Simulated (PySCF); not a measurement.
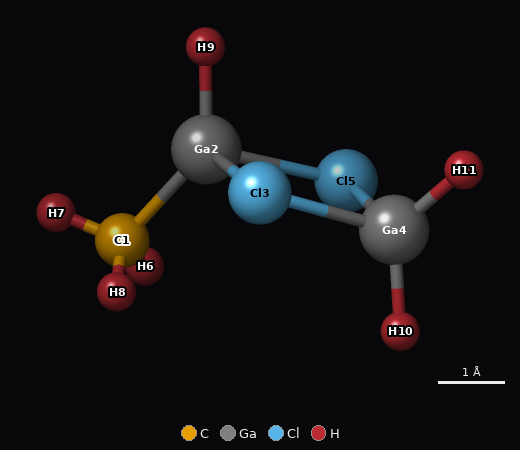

Figure 1. The structure as given in the input (ball-and-stick view, seen at a tilt; atoms are numbered from 1 in the order of the input). Sticks mark near contacts.

## CH₆Cl₂Ga₂: geometry relaxation

- system: CH₆Cl₂Ga₂
- method: PBE0-D3(BJ)/def2-SVP geometry optimisation, gas phase (PySCF 2.14.0)

The input
```
{"job": {"xc": "PBE0", "basis": "def2-SVP", "d3": "d3bj", "grid": 1, "shake": 0.01, "kind": "geom"}, "charge": 0, "multiplicity": 1}
C     -2.102940    -0.438950    -0.095680
Ga    -0.638380     0.938020    -0.074940
Cl     0.950590     0.326620     1.502170
Ga     2.456030    -0.333610    -0.094980
Cl     0.960430     0.358020    -1.683540
H     -2.190600    -0.880110    -1.088200
H     -3.092260     0.010080     0.133450
H     -1.897120    -1.193020     0.628960
H     -0.576070     2.503550    -0.024790
H      2.500480    -1.884650    -0.109850
H      3.667950     0.568220    -0.068330
```

The first line tells a small driver script what to run in PySCF; the rest is the geometry in Å.

Run as:
```bash
OMP_NUM_THREADS=1 python <driver script> task.json out
```

Output
```
step   0  E = -4810.28722026  max force = 0.033413
step   1  E = -4810.29358117  max force = 0.009759
step   2  E = -4810.29430457  max force = 0.002125
step   3  E = -4810.29434423  max force = 0.001235
step   4  E = -4810.29437764  max force = 0.000540
step   5  E = -4810.29438938  max force = 0.000407
optimisation converged
```

Trajectory as extended XYZ (Å, eV, eV/Å), 6 frames, from step=0 to step=5
```
11
Properties=species:S:1:pos:R:3:forces:R:3 step=0 energy=-130894.58242
C    -2.1029   -0.4390   -0.0957   -0.1365   1.7182  -0.5026
Ga   -0.6384    0.9380   -0.0749   -1.0543  -0.0285  -0.0440
Cl    0.9506    0.3266    1.5022   -0.0345  -0.0583   1.0113
Ga    2.4560   -0.3336   -0.0950    0.3271  -0.8501   0.0004
Cl    0.9604    0.3580   -1.6835   -0.1316   0.0219  -0.9094
H    -2.1906   -0.8801   -1.0882    0.1344  -0.2265  -0.3108
H    -3.0923    0.0101    0.1335    0.3603  -0.0026   0.0328
H    -1.8971   -1.1930    0.6290    0.2916  -0.9336   0.7786
H    -0.5761    2.5036   -0.0248   -0.1383  -0.1301  -0.0539
H     2.5005   -1.8846   -0.1099   -0.1375  -0.1456  -0.0055
H     3.6679    0.5682   -0.0683    0.5194   0.6353   0.0032
11
Properties=species:S:1:pos:R:3:forces:R:3 step=1 energy=-130894.75551
C    -2.1432   -0.2264   -0.0277   -0.0108  -0.5018   0.1484
Ga   -0.5978    0.9430   -0.1268    0.2603   0.0838   0.0705
Cl    0.9766    0.1799    1.5560   -0.0260  -0.0014  -0.2614
Ga    2.4922   -0.5506   -0.1326    0.0998   0.2395   0.0220
Cl    0.9439    0.1745   -1.8069   -0.0072  -0.0436   0.2245
H    -2.3358   -0.7026   -1.0031    0.0005   0.0385   0.0601
H    -3.0408    0.3308    0.2788    0.0205   0.0244  -0.0134
H    -1.9532   -1.0278    0.7161   -0.0699   0.2185  -0.2331
H    -0.4411    2.4858   -0.1527    0.0521   0.0918   0.0002
H     2.4389   -2.1088   -0.1499   -0.0183   0.0585   0.0062
H     3.6978    0.4702   -0.1269   -0.3010  -0.2082  -0.0239
11
Properties=species:S:1:pos:R:3:forces:R:3 step=2 energy=-130894.77519
C    -2.1090   -0.2439   -0.0410    0.0049  -0.0598   0.0745
Ga   -0.5902    0.9824   -0.0919    0.0562  -0.0213  -0.0024
Cl    0.9901    0.2224    1.5653   -0.0535   0.0123  -0.1093
Ga    2.4584   -0.5525   -0.1298   -0.0531   0.0417  -0.0209
Cl    0.8929    0.1553   -1.7792    0.0831   0.0063   0.0736
H    -2.2703   -0.7066   -1.0261    0.0243   0.0425  -0.0138
H    -3.0256    0.2874    0.2545   -0.0180  -0.0108   0.0026
H    -1.9162   -1.0473    0.6867   -0.0011   0.0310  -0.0223
H    -0.4298    2.5321   -0.1224    0.0105  -0.0375   0.0100
H     2.3844   -2.1060   -0.1144   -0.0114  -0.0008   0.0123
H     3.6529    0.4447   -0.1771   -0.0420  -0.0036  -0.0042
11
Properties=species:S:1:pos:R:3:forces:R:3 step=3 energy=-130894.77627
C    -2.0967   -0.2514   -0.0393   -0.0137   0.0505  -0.0217
Ga   -0.5894    0.9897   -0.1111   -0.0019  -0.0401   0.0484
Cl    0.9585    0.2153    1.5536    0.0137   0.0189  -0.0200
Ga    2.4451   -0.5501   -0.1220   -0.0635  -0.0294  -0.0069
Cl    0.9146    0.1777   -1.7831    0.0169   0.0064   0.0117
H    -2.2586   -0.7114   -1.0247   -0.0089   0.0069  -0.0254
H    -3.0172    0.2696    0.2637   -0.0053  -0.0124  -0.0081
H    -1.8885   -1.0504    0.6853    0.0279  -0.0223   0.0202
H    -0.4285    2.5379   -0.1333    0.0004  -0.0162  -0.0070
H     2.3630   -2.1028   -0.1161   -0.0037  -0.0067   0.0098
H     3.6353    0.4437   -0.1487    0.0381   0.0443  -0.0011
11
Properties=species:S:1:pos:R:3:forces:R:3 step=4 energy=-130894.77718
C    -2.0978   -0.2545   -0.0455   -0.0093   0.0277  -0.0100
Ga   -0.5902    0.9852   -0.1028   -0.0061  -0.0178   0.0268
Cl    0.9663    0.2267    1.5568   -0.0102   0.0071   0.0069
Ga    2.4451   -0.5464   -0.1191   -0.0191  -0.0187  -0.0124
Cl    0.9124    0.1756   -1.7766    0.0151   0.0037  -0.0071
H    -2.2536   -0.7061   -1.0362   -0.0021   0.0014  -0.0090
H    -3.0214    0.2620    0.2559    0.0036  -0.0092  -0.0003
H    -1.8898   -1.0579    0.6748    0.0092  -0.0227   0.0041
H    -0.4308    2.5321   -0.1252   -0.0002   0.0100  -0.0076
H     2.3622   -2.0995   -0.1016    0.0007   0.0015   0.0065
H     3.6350    0.4507   -0.1561    0.0185   0.0171   0.0021
11
Properties=species:S:1:pos:R:3:forces:R:3 step=5 energy=-130894.77750
C    -2.0955   -0.2605   -0.0530    0.0025  -0.0001  -0.0042
Ga   -0.5925    0.9846   -0.0992   -0.0084   0.0080   0.0143
Cl    0.9645    0.2358    1.5603   -0.0134   0.0012   0.0209
Ga    2.4429   -0.5416   -0.1134    0.0160  -0.0002  -0.0111
Cl    0.9154    0.1809   -1.7723    0.0074   0.0022  -0.0121
H    -2.2462   -0.7042   -1.0484   -0.0005   0.0002   0.0005
H    -3.0227    0.2478    0.2500    0.0022  -0.0033   0.0063
H    -1.8835   -1.0692    0.6613   -0.0018  -0.0080  -0.0129
H    -0.4375    2.5325   -0.1210   -0.0035   0.0035  -0.0081
H     2.3577   -2.0946   -0.0879    0.0028   0.0036   0.0017
H     3.6348    0.4564   -0.1521   -0.0033  -0.0070   0.0046
```

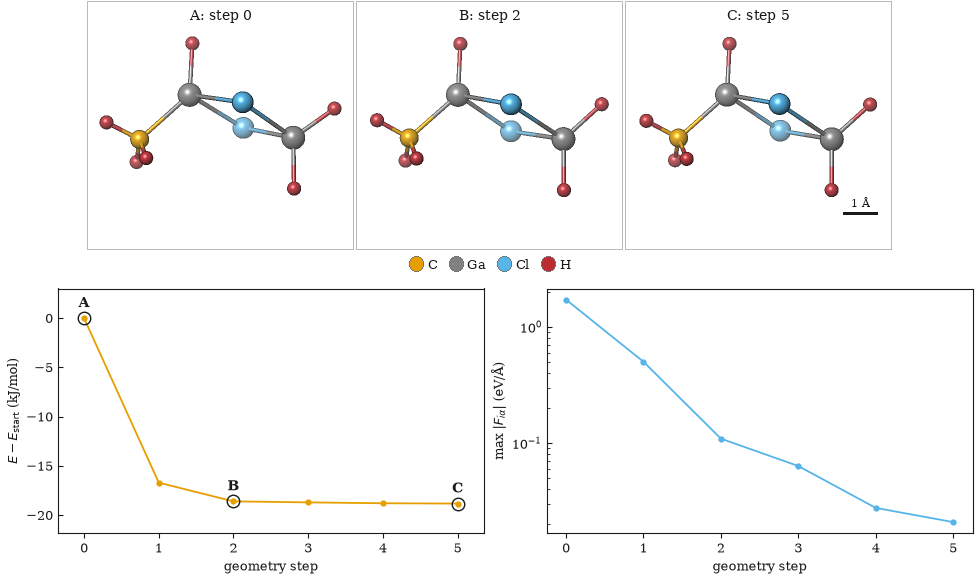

Figure 2. Frames of the relaxation (ball-and-stick view, seen at a tilt) above the curves, on which the letters mark them (steps are counted from 0).

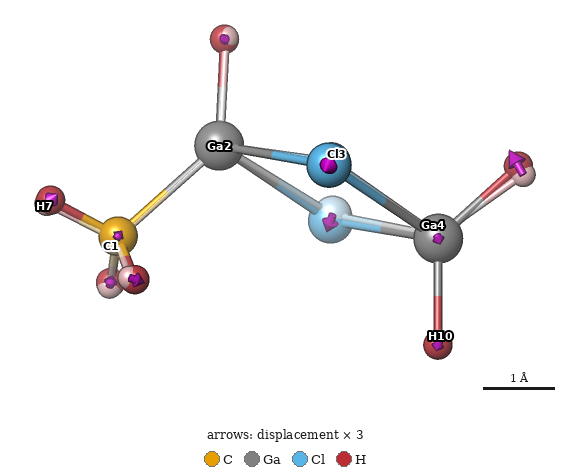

Figure 3. Start (faint) and end (solid) with the displacements as pink arrows, magnified 3 times (ball-and-stick view, seen at a tilt). The two geometries are laid on each other by the best rigid fit. Over 5 geometry steps the energy falls by 18.8 kJ/mol. The largest force component goes from 1.7 to 0.021 eV/Å. H11 moves most after the best rigid fit: 0.14 Å. Largest moves by element: H 0.14 Å, Cl 0.12 Å, Ga 0.05 Å, C 0.05 Å. Distances before and after: Ga4–Cl5 2.289 → 2.368 Å, Ga2–Cl3 2.321 → 2.396 Å, Cl3–Ga4 2.292 → 2.365 Å, C1–Ga2 2.010 → 1.952 Å. Among the angles that change: H10–Ga4–H11 125.0° → 133.1°, Cl5–Ga4–H11 110.9° → 106.3°, Cl3–Ga4–H11 110.0° → 106.6°. (Atoms are counted from 1 in the order of the input.)

Key numbers

- outcome: converged
- total energy: −4810.294389 hartree
- dipole moment: 0.99 D
- point group: C1
- hardware: 1 CPU thread, shared host
- wall time: 70 s
- peak memory: 0.64 GiB

Hardware used: one thread of Arm Neoverse V2. The machine was shared with other jobs.
